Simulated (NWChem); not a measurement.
# GeBH$_{8}$SF: single-point calculation

GeBH$_{8}$SF, computed with HF/3-21G, RHF (NWChem 7.3.0).

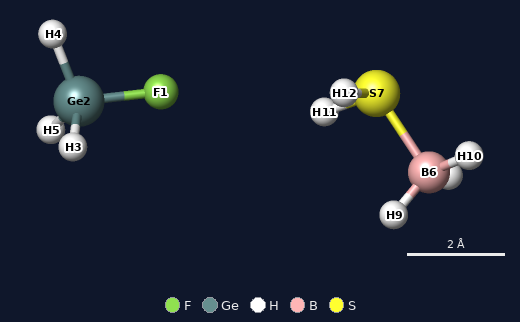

Figure 1. The structure (ball-and-stick view, seen at a tilt; atoms are numbered from 1 in the order of the input). Sticks mark near contacts. Bond lengths as drawn: B–H 1.20 to 1.21 Å, B–S 1.97 Å, F–Ge 1.74 Å, Ge–H 1.53 Å and H–S 1.35 Å.

## Results in brief

```json
{"quantity": "outcome", "value": "converged"}
{"quantity": "total energy", "value": "−2588.938861 hartree"}
{"quantity": "basis functions", "value": "69"}
{"quantity": "hardware", "value": "1 thread of Intel Xeon (Sapphire Rapids), 16 GiB of memory available, shared host"}
{"quantity": "wall time", "value": "3.9 s"}
{"quantity": "peak memory", "value": "0.098 GiB"}
```

## The input
```
start input
memory stack 880 mb heap 220 mb global 1100 mb
charge 0
geometry units bohr noautosym nocenter noautoz
   F     -1.99649565     0.92415166     2.21184884
   Ge     0.10998206    -0.05075804    -0.12196292
   H      2.49632821    -0.93968521     1.26018276
   H     -1.20526732    -2.19824281    -1.55513122
   H      0.59545270     2.26453440    -1.79493746
   B     -3.64936350     2.69616675    13.36130856
   S     -5.11227608     0.68922091    10.57537982
   H     -4.76382948     4.66637631    13.07401350
   H     -1.40244135     2.75557974    13.02669476
   H     -4.37004835     1.48848058    15.15813575
   H     -4.02728983     1.66834471     8.49343076
   H     -3.64785172    -1.38909988    10.49504757
end
basis spherical bse
   * library 3-21G
end
scf
   thresh 1e-08
   maxiter 80
   print low
end
task scf energy
```

Command:
```bash
nwchem input.nw > input.out
```

## Log
```
Northwest Computational Chemistry Package (NWChem) 7.3.0
             --------------------------------------------------------

           Job information
           ---------------

    nwchem branch   = 7.3.0
    use scalapack   = T
    input           = input.nw
    prefix          = input.
    data base       = ./input.db
    status          = startup
    nproc           =        1

           Memory information
           ------------------

    heap     =     28835836 doubles =      220.0 Mbytes
    stack    =    115343361 doubles =      880.0 Mbytes
    global   =    144179200 doubles =     1100.0 Mbytes (distinct from heap & stack)
    total    =    288358397 doubles =     2200.0 Mbytes
    verify   = yes
    hardfail = no

           Directory information
           ---------------------

  0 permanent = .
  0 scratch   = .

                                NWChem Input Module
                                -------------------

                             Geometry "geometry" -> ""
                             -------------------------

 Output coordinates in a.u. (scale by  1.000000000 to convert to a.u.)

  No.       Tag          Charge          X              Y              Z
 ---- ---------------- ---------- -------------- -------------- --------------
    1 F                    9.0000    -1.99649565     0.92415166     2.21184884
    2 Ge                  32.0000     0.10998206    -0.05075804    -0.12196292
    3 H                    1.0000     2.49632821    -0.93968521     1.26018276
    4 H                    1.0000    -1.20526732    -2.19824281    -1.55513122
    5 H                    1.0000     0.59545270     2.26453440    -1.79493746
    6 B                    5.0000    -3.64936350     2.69616675    13.36130856
    7 S                   16.0000    -5.11227608     0.68922091    10.57537982
    8 H                    1.0000    -4.76382948     4.66637631    13.07401350
    9 H                    1.0000    -1.40244135     2.75557974    13.02669476
   10 H                    1.0000    -4.37004835     1.48848058    15.15813575
   11 H                    1.0000    -4.02728983     1.66834471     8.49343076
   12 H                    1.0000    -3.64785172    -1.38909988    10.49504757

      Atomic Mass
      -----------

      F                 18.998400
      Ge                73.921900
      H                  1.007825
      B                 11.009310
      S                 31.972070

 Effective nuclear repulsion energy (a.u.)     278.7440451648

            Nuclear Dipole moment (a.u.)
            ----------------------------
        X                 Y               Z
 ---------------- ---------------- ----------------
  -130.8172168500    39.5177638100   310.1738824600

            XYZ format geometry
            -------------------
    12
 geometry
 F                    -1.05650008     0.48904003     1.17046008
 Ge                    0.05820000    -0.02686000    -0.06454000
 H                     1.32100009    -0.49726003     0.66686005
 H                    -0.63780004    -1.16326008    -0.82294006
 H                     0.31510002     1.19834008    -0.94984007
 B                    -1.93116014     1.42675010     7.07050051
 S                    -2.70530019     0.36472003     5.59625040
 H                    -2.52091018     2.46934018     6.91847050
 H                    -0.74214006     1.45819011     6.89343050
 H                    -2.31253016     0.78767006     8.02134058
 H                    -2.13115015     0.88285006     4.49453032
 H                    -1.93036014    -0.73508005     5.55374040

 ==============================================================================
                                internuclear distances
 ------------------------------------------------------------------------------
       center one      |      center two      | atomic units |       a.u.
 ------------------------------------------------------------------------------
    2 Ge               |   1 F                |     3.29156  |     3.29156
    3 H                |   2 Ge               |     2.89744  |     2.89744
    4 H                |   2 Ge               |     2.89751  |     2.89751
    5 H                |   2 Ge               |     2.89743  |     2.89743
    7 S                |   6 B                |     3.73220  |     3.73220
    8 H                |   6 B                |     2.28173  |     2.28173
    9 H                |   6 B                |     2.27248  |     2.27248
   10 H                |   6 B                |     2.28177  |     2.28177
   11 H                |   7 S                |     2.54370  |     2.54370
   12 H                |   7 S                |     2.54370  |     2.54370
 ------------------------------------------------------------------------------
                         number of included internuclear distances:         10
 ==============================================================================

 ==============================================================================
                                 internuclear angles
 ------------------------------------------------------------------------------
        center 1       |       center 2       |       center 3       |  degrees
 ------------------------------------------------------------------------------
    1 F                |   2 Ge               |   3 H                |   106.24
    1 F                |   2 Ge               |   4 H                |   106.24
    1 F                |   2 Ge               |   5 H                |   106.26
    3 H                |   2 Ge               |   4 H                |   112.48
    3 H                |   2 Ge               |   5 H                |   112.49
    4 H                |   2 Ge               |   5 H                |   112.50
    7 S                |   6 B                |   8 H                |   100.30
    7 S                |   6 B                |   9 H                |   106.96
    7 S                |   6 B                |  10 H                |   100.33
    8 H                |   6 B                |   9 H                |   116.22
    8 H                |   6 B                |  10 H                |   113.70
    9 H                |   6 B                |  10 H                |   116.24
    6 B                |   7 S                |  11 H                |   103.70
    6 B                |   7 S                |  12 H                |   103.73
   11 H                |   7 S                |  12 H                |    92.47
 ------------------------------------------------------------------------------
                            number of included internuclear angles:         15
 ==============================================================================

 Summary of "ao basis" -> "" (spherical)
 ------------------------------------------------------------------------------
       Tag                 Description            Shells   Functions and Types
 ---------------- ------------------------------  ------  ---------------------
 *                           3-21G                    on all atoms

                      Basis "ao basis" -> "ao basis" (spherical)
                      -----
  [basis functions not shown]

 Summary of "ao basis" -> "ao basis" (spherical)
 ------------------------------------------------------------------------------
       Tag                 Description            Shells   Functions and Types
 ---------------- ------------------------------  ------  ---------------------
 F                           3-21G                   5        9   3s2p
 Ge                          3-21G                  10       22   5s4p1d
 H                           3-21G                   2        2   2s
 B                           3-21G                   5        9   3s2p
 S                           3-21G                   7       13   4s3p

                                 NWChem SCF Module
                                 -----------------

  ao basis        = "ao basis"
  functions       =    69
  atoms           =    12
  closed shells   =    35
  open shells     =     0
  charge          =   0.00
  wavefunction    = RHF
  input vectors   = atomic
  output vectors  = ./input.movecs
  use symmetry    = F
  symmetry adapt  = F

 Forming initial guess at       0.0s

 Starting SCF solution at       0.1s

       Final RHF  results
       ------------------

         Total SCF energy =  -2588.938860636224
      One-electron energy =  -4162.166538417887
      Two-electron energy =   1294.483632616875
 Nuclear repulsion energy =    278.744045164788

        Time for solution =      3.2s

 Task  times  cpu:        3.4s     wall:        3.4s
 Total times  cpu:        3.4s     wall:        3.4s
```
